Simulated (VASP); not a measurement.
# NiO: structure and properties in VASP, part 2 of 10

Aim: relax NiO, then compute properties on the relaxed cell. The start is a cell from a database of measured crystal structures.

VASP 6.6.1, plane waves and PAW; the level of theory is named at each step.

So far, gap on the k-mesh (eV): step 2 (magnetic order: ferromagnetic) 1.92.

**3. Magnetic order: antiferromagnetic, q = (0, 0, 1/2)**

This step: PBE with D3(BJ), DFT+U (Ni d 5 eV), spin-polarised from an antiferromagnetic start; plane waves and PAW (Ni, O) (VASP 6.6.1).

System of this step: NiO. The structure is cubic, space group Fm-3m (No. 225). The conventional cell has a = 4.172 Å, b = 4.172 Å, c = 4.172 Å, α = 90.00°, β = 90.00°, γ = 90.00°. Ni has 6 O at 2.09 Å nearest. O has 6 Ni at 2.09 Å nearest. Farther neighbours and most contacts between anions are not listed.

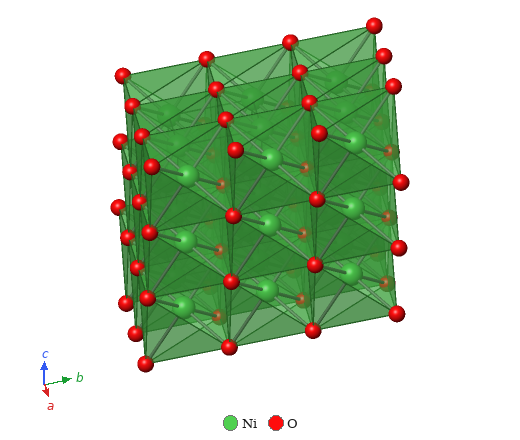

The cell of this step (nickel green, oxygen red). 2×2×1 cells are drawn. Some periodic images of atoms are drawn too.

Next, a pattern with opposite moments, which needs a doubled cell; q is given in the reciprocal vectors of the primitive cell.

Contents of INCAR:

```
SYSTEM = NiO
PREC = Accurate
ENCUT = 520
EDIFF = 1E-06
NELM = 100
ISMEAR = 0
SIGMA = 0.05
LREAL = .FALSE.
ALGO = Normal
GGA = PE
IVDW = 12
NBANDS = 24
ISPIN = 2
MAGMOM = 1 -1 0 0
LDAU = .TRUE.
LDAUTYPE = 2
LDAUL = 2 -1
LDAUU = 5 0
LDAUJ = 0 0
LDAUPRINT = 1
LASPH = .TRUE.
LMAXMIX = 4
LORBIT = 11
LWAVE = .FALSE.
LCHARG = .FALSE.
KPAR = 4
ISIF = 2
```

Contents of POSCAR:

```
NiO
1.0
    0.0000000000      2.0859016414      2.0859016414
    2.0859016414      0.0000000000      2.0859016414
    4.1718032828      4.1718032828      0.0000000000
Ni O
2 2
Direct
    0.0000000000      0.0000000000      0.0000000000
    0.0000000000      0.0000000000      0.5000000000
    0.5000000000      0.5000000000      0.2500000000
    0.5000000000      0.5000000000      0.7500000000
```

Contents of KPOINTS:

```
Automatic mesh
0
Gamma
9 9 9
0 0 0
```

Potentials, in the order of the species: Ni and O (PBE family, release 64).

Run with:

```bash
$ mpirun -np 4 vasp_std
```

Log:

```text
[banner, memory and clock lines left out]
running    4 mpi-ranks, on    1 nodes
 distrk:  each k-point on    1 cores,    4 groups
 distr:  one band on    1 cores,    1 groups

 POSCAR found type information on POSCAR NiO
 POSCAR found :  2 types and       4 ions
 LDA part: xc-table for (Slater+PW92), standard interpolation
 POSCAR, INCAR and KPOINTS ok, starting setup
 FFT: planning ... GRIDC
 FFT: planning ... GRID_SOFT
 FFT: planning ... GRID
 WAVECAR not read
 entering main loop
       N       E                     dE             d eps       ncg     rms          rms(c)
DAV:   1     0.248618227856E+03    0.24862E+03   -0.15342E+04  8376   0.178E+03
DAV:   2     0.337464861694E+01   -0.24524E+03   -0.22297E+03  8752   0.361E+02
DAV:   3    -0.197979428476E+02   -0.23173E+02   -0.22332E+02  9408   0.129E+02
DAV:   4    -0.201808044299E+02   -0.38286E+00   -0.38246E+00  9080   0.169E+01
DAV:   5    -0.201896371512E+02   -0.88327E-02   -0.88325E-02  9800   0.246E+00    0.218E+01
DAV:   6    -0.197667652799E+02    0.42287E+00   -0.18687E+01 12104   0.998E+01    0.226E+01
DAV:   7    -0.205684790278E+02   -0.80171E+00   -0.41576E+00  9864   0.373E+01    0.116E+01
DAV:   8    -0.207826387613E+02   -0.21416E+00   -0.66890E-01 11424   0.135E+01    0.841E+00
DAV:   9    -0.208682128413E+02   -0.85574E-01   -0.10458E-01 10328   0.130E+01    0.121E+00
DAV:  10    -0.208741910503E+02   -0.59782E-02   -0.60945E-02 12240   0.384E+00    0.453E-01
DAV:  11    -0.208755445253E+02   -0.13535E-02   -0.11376E-02  9024   0.188E+00    0.149E-01
DAV:  12    -0.208758495108E+02   -0.30499E-03   -0.85296E-04  9320   0.330E-01    0.705E-02
DAV:  13    -0.208759589977E+02   -0.10949E-03   -0.17029E-04 11136   0.214E-01    0.268E-02
DAV:  14    -0.208759724802E+02   -0.13483E-04   -0.55604E-05  8808   0.816E-02    0.121E-02
DAV:  15    -0.208759737130E+02   -0.12327E-05   -0.22011E-06  7904   0.216E-02    0.533E-03
DAV:  16    -0.208759740499E+02   -0.33690E-06   -0.57447E-07  4832   0.145E-02
   1 F= -.21941246E+02 E0= -.21941246E+02  d E =-.213727E-17  mag=     0.0000
```

Run time: 21 s. Hardware: 4 MPI ranks of Intel Xeon 6975P-C (Granite Rapids), shared host; peak memory 1.1 GiB.

Parts of OUTCAR (step 3):

```text
  LATTYP: Found a trigonal (rhomboedric) cell.
 ALAT       =     5.1093946751
 COS(alpha) =     0.8333333333

 Subroutine GETGRP returns: Found 12 space group operations
 (whereof 12 operations were pure point group operations)

The static configuration has the point symmetry D_3d.

 Found     85 irreducible k-points:

   k-points           NKPTS =     85   k-points in BZ     NKDIM =     85   number of bands    NBANDS=     24

   dimension x,y,z NGX =    24 NGY =   24 NGZ =   48
   dimension x,y,z NGXF=    48 NGYF=   48 NGZF=   96

   ENCUT  =  520.0 eV  38.22 Ry    6.18 a.u.   5.48  5.48 10.97*2*pi/ulx,y,z

   NELECT =      32.0000    total number of electrons

atom =   1  type =  1  l = 2

 onsite density matrix

spin component  1

  0.9800 -0.0000 -0.0000 -0.0000 -0.0000
 -0.0000  0.9800 -0.0000  0.0000  0.0000
 -0.0000 -0.0000  1.0237 -0.0000 -0.0000
 -0.0000  0.0000 -0.0000  0.9800 -0.0000
 -0.0000  0.0000 -0.0000 -0.0000  1.0237

spin component  2

  0.9776 -0.0000  0.0004 -0.0000  0.0000
 -0.0000  0.9776  0.0002  0.0000 -0.0004
  0.0004  0.0002  0.1763  0.0002  0.0000
 -0.0000  0.0000  0.0002  0.9776  0.0004
  0.0000 -0.0004  0.0000  0.0004  0.1763

 occupancies and eigenvectors

  o =  0.1763  v =  0.0000  0.0000  0.0000  0.0000  0.0000 -0.0005 -0.0003  0.9999 -0.0003 -0.0127      0.0000  0.0000  0.0000  0.0000  0.0000  0.0000  0.0000  0.0000  0.0000  0.0000
  o =  0.1763  v =  0.0000  0.0000  0.0000  0.0000  0.0000 -0.0000  0.0004  0.0127 -0.0004  0.9999      0.0000  0.0000  0.0000  0.0000  0.0000  0.0000  0.0000  0.0000  0.0000  0.0000
  o =  0.9776  v =  0.0000  0.0000  0.0000  0.0000  0.0000  0.8119  0.4812  0.0006  0.3307 -0.0001      0.0000  0.0000  0.0000  0.0000  0.0000  0.0000  0.0000  0.0000  0.0000  0.0000
  o =  0.9776  v =  0.0000  0.0000  0.0000  0.0000  0.0000 -0.0869  0.6597 -0.0001 -0.7465 -0.0006      0.0000  0.0000  0.0000  0.0000  0.0000  0.0000  0.0000  0.0000  0.0000  0.0000
  o =  0.9777  v =  0.0000  0.0000  0.0000  0.0000  0.0000 -0.5774  0.5774  0.0000  0.5774  0.0000      0.0000  0.0000  0.0000  0.0000  0.0000  0.0000  0.0000  0.0000  0.0000  0.0000
  o =  0.9800  v =  0.4345  0.8159  0.0003 -0.3814 -0.0005  0.0000  0.0000  0.0000  0.0000  0.0000      0.0000  0.0000  0.0000  0.0000  0.0000  0.0000  0.0000  0.0000  0.0000  0.0000
  o =  0.9800  v =  0.6913 -0.0306  0.0005  0.7219  0.0003  0.0000  0.0000  0.0000  0.0000  0.0000      0.0000  0.0000  0.0000  0.0000  0.0000  0.0000  0.0000  0.0000  0.0000  0.0000
  o =  0.9801  v = -0.5774  0.5774 -0.0000  0.5774  0.0000  0.0000  0.0000  0.0000  0.0000  0.0000      0.0000  0.0000  0.0000  0.0000  0.0000  0.0000  0.0000  0.0000  0.0000  0.0000
  o =  1.0237  v =  0.0000  0.0004 -0.0000 -0.0004  1.0000  0.0000  0.0000  0.0000  0.0000  0.0000      0.0000  0.0000  0.0000  0.0000  0.0000  0.0000  0.0000  0.0000  0.0000  0.0000
  o =  1.0237  v =  0.0005  0.0002 -1.0000  0.0002 -0.0000  0.0000  0.0000  0.0000  0.0000  0.0000      0.0000  0.0000  0.0000  0.0000  0.0000  0.0000  0.0000  0.0000  0.0000  0.0000

atom =   2  type =  1  l = 2

 onsite density matrix

spin component  1

  0.9776 -0.0000  0.0004 -0.0000 -0.0000
 -0.0000  0.9776  0.0002  0.0000 -0.0004
  0.0004  0.0002  0.1763  0.0002  0.0000
 -0.0000  0.0000  0.0002  0.9776  0.0004
 -0.0000 -0.0004  0.0000  0.0004  0.1763

spin component  2

 occupancies and eigenvectors

  o =  0.1763  v = -0.0005 -0.0003  0.9999 -0.0003 -0.0108  0.0000  0.0000  0.0000  0.0000  0.0000      0.0000  0.0000  0.0000  0.0000  0.0000  0.0000  0.0000  0.0000  0.0000  0.0000
  o =  0.1763  v = -0.0000  0.0004  0.0108 -0.0004  0.9999  0.0000  0.0000  0.0000  0.0000  0.0000      0.0000  0.0000  0.0000  0.0000  0.0000  0.0000  0.0000  0.0000  0.0000  0.0000
  o =  0.9776  v =  0.7668  0.6264  0.0006  0.1404 -0.0002  0.0000  0.0000  0.0000  0.0000  0.0000      0.0000  0.0000  0.0000  0.0000  0.0000  0.0000  0.0000  0.0000  0.0000  0.0000
  o =  0.9776  v = -0.2806  0.5238 -0.0002 -0.8043 -0.0006  0.0000  0.0000  0.0000  0.0000  0.0000      0.0000  0.0000  0.0000  0.0000  0.0000  0.0000  0.0000  0.0000  0.0000  0.0000
  o =  0.9777  v = -0.5774  0.5774  0.0000  0.5774  0.0000  0.0000  0.0000  0.0000  0.0000  0.0000      0.0000  0.0000  0.0000  0.0000  0.0000  0.0000  0.0000  0.0000  0.0000  0.0000
  o =  0.9800  v =  0.0000  0.0000  0.0000  0.0000  0.0000  0.2221  0.7915  0.0002 -0.5694 -0.0005      0.0000  0.0000  0.0000  0.0000  0.0000  0.0000  0.0000  0.0000  0.0000  0.0000
  o =  0.9800  v =  0.0000  0.0000  0.0000  0.0000  0.0000  0.7857  0.2005  0.0005  0.5852  0.0002      0.0000  0.0000  0.0000  0.0000  0.0000  0.0000  0.0000  0.0000  0.0000  0.0000
  o =  0.9801  v =  0.0000  0.0000  0.0000  0.0000  0.0000 -0.5774  0.5774  0.0000  0.5774  0.0000      0.0000  0.0000  0.0000  0.0000  0.0000  0.0000  0.0000  0.0000  0.0000  0.0000
  o =  1.0237  v =  0.0000  0.0000  0.0000  0.0000  0.0000  0.0000  0.0004 -0.0000 -0.0004  1.0000      0.0000  0.0000  0.0000  0.0000  0.0000  0.0000  0.0000  0.0000  0.0000  0.0000
  o =  1.0237  v =  0.0000  0.0000  0.0000  0.0000  0.0000  0.0005  0.0002 -1.0000  0.0002 -0.0000      0.0000  0.0000  0.0000  0.0000  0.0000  0.0000  0.0000  0.0000  0.0000  0.0000

 E-fermi :   6.7140

 spin component 1
 k-point     1 :       0.0000    0.0000    0.0000
  band No.  band energies     occupation
    ...
     12       5.4613      1.00000
     13       5.4613      1.00000
     14       5.4656      1.00000
     15       5.6383      1.00000
     16       5.6385      1.00000
     17       9.7624      0.00000
     18      10.3624      0.00000
     19      10.3629      0.00000
     20      13.6930      0.00000
     21      18.2465      0.00000
    ...

 k-point     2 :       0.1111    0.0000    0.0000
  band No.  band energies     occupation
    ...
     12       4.9341      1.00000
     13       4.9984      1.00000
     14       5.0557      1.00000
     15       5.9803      1.00000
     16       6.0842      1.00000
     17      10.1956      0.00000
     18      10.2689      0.00000
     19      10.6227      0.00000
     20      14.4245      0.00000
     21      18.0771      0.00000
    ...

 k-point     3 :       0.2222    0.0000    0.0000
  band No.  band energies     occupation
    ...
     12       4.6283      1.00000
     13       4.7125      1.00000
     14       4.8007      1.00000
     15       6.0902      1.00000
     16       6.2881      1.00000
     17      10.1660      0.00000
     18      10.1823      0.00000
     19      12.1606      0.00000
     20      15.5873      0.00000
     21      17.7618      0.00000
    ...

 k-point     4 :       0.3333    0.0000    0.0000
  band No.  band energies     occupation
    ...
     12       4.4083      1.00000
     13       4.5476      1.00000
     14       4.8138      1.00000
     15       6.0072      1.00000
     16       6.0805      1.00000
     17      10.3124      0.00000
     18      10.4141      0.00000
     19      13.3176      0.00000
     20      15.2261      0.00000
     21      18.3702      0.00000
    ...

 Edisp (eV)   -1.06527

  Total      -0.23211    -0.23211    -0.23211    -0.02128     0.02128     0.02128
  in kB     -10.24392   -10.24392   -10.24392    -0.93934     0.93934     0.93934
  external pressure =      -10.24 kB  Pullay stress =        0.00 kB

  energy-cutoff  :      520.00
  volume of cell :       36.30
      direct lattice vectors                 reciprocal lattice vectors
     0.000000000  2.085901641  2.085901641    -0.239704495  0.239704495  0.239704495
     2.085901641  0.000000000  2.085901641     0.239704495 -0.239704495  0.239704495
     4.171803283  4.171803283  0.000000000     0.119852248  0.119852248 -0.119852248

 POSITION                                       TOTAL-FORCE (eV/Angst)
 -----------------------------------------------------------------------------------
      0.00000      0.00000      0.00000        -0.000000     -0.000000      0.000000
      2.08590      2.08590      0.00000        -0.000000      0.000000      0.000000
      2.08590      2.08590      2.08590         0.000000      0.000000      0.000000
      4.17180      4.17180      2.08590        -0.000000     -0.000000     -0.000000
 -----------------------------------------------------------------------------------
    total drift:                                0.000000     -0.000000     -0.000000

  FREE ENERGIE OF THE ION-ELECTRON SYSTEM (eV)
  ---------------------------------------------------
  free  energy   TOTEN  =       -21.9412455843 eV

  energy  without entropy=      -21.9412455843  energy(sigma->0) =      -21.94124558

 total charge
# of ion       s       p       d       tot
------------------------------------------
    1        0.341   0.422   8.246   9.008
    2        0.341   0.422   8.246   9.008
    3        1.551   3.467   0.000   5.018
    4        1.551   3.467   0.000   5.018
--------------------------------------------------
tot          3.784   7.777  16.492  28.053

 magnetization (x)
# of ion       s       p       d       tot
------------------------------------------
    1       -0.004  -0.008   1.701   1.689
    2        0.004   0.008  -1.701  -1.689
    3        0.000   0.000   0.000   0.000
    4        0.000   0.000   0.000   0.000
--------------------------------------------------
tot          0.000   0.000   0.000   0.000

[... 6 further parts left out ...]
```

Numbers from this step:

- SCF cycles: 16
- electrons: 32
- bands: 24
- irreducible k-points: 85
- symmetry operations: 12
- free energy (TOTEN): -21.94 eV
- Fermi energy: 6.714 eV
- pressure: -1.024 GPa
- valence top at k: 0, 0, 0.4444
- conduction bottom at k: 0.2222, 0.2222, 0
- least direct gap at k: -0.1111, 0, 0.3333
- gap on the k-mesh: 3.161 eV
- least direct gap on the k-mesh: 3.582 eV

Spin moment in the PAW sphere by atom:

| atom | spin moment in the PAW sphere (μB) |
| --- | --- |
| Ni1 | 1.69 |
| Ni2 | -1.69 |
| O3 | 0.00 |
| O4 | 0.00 |

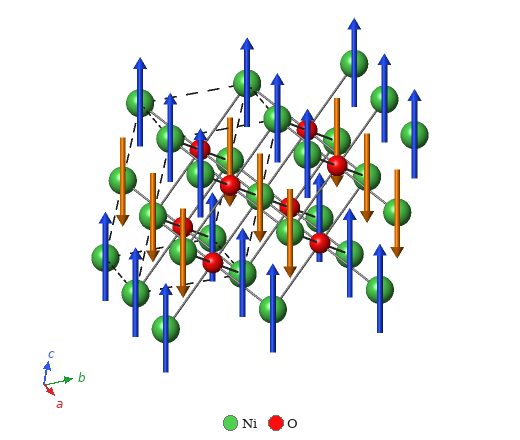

Spin moment in the PAW sphere as arrows, the longest 1.69 μB. Up and down stand for the sign. Arrows give size and sign along the axis of quantisation, drawn up and down the page. The two directions have two colours. Bonds to atoms that aren't drawn are left out. 2×2×1 cells are drawn. Some periodic images of atoms are drawn too.

The energy lies -51.6 meV an atom from the first pattern. The run ends antiferromagnetic with a largest moment of 1.69 μB, and the mesh shows a gap of 3.16 eV.

(Continued in part 3 of 10.)

[Lines on the potential files, build, host, timing and source positions are cut from VASP's logs without a mark.]

[Logs are printed without paths, hosts, clocks, repeated set-up lines and the standing remarks that a program may print on its own settings, such as how far it seeks lower states.]

[Hosts, paths, dates, database ids (printed as entryN), source tags and the programs' standing remarks are cut or masked in the printed files.]

[A measured line is paired with the nearest computed mode of its activity, which favours agreement.]

[In band tables of VASP the shares of atoms and orbitals are scaled to a sum of 1 inside the atoms' spheres.]
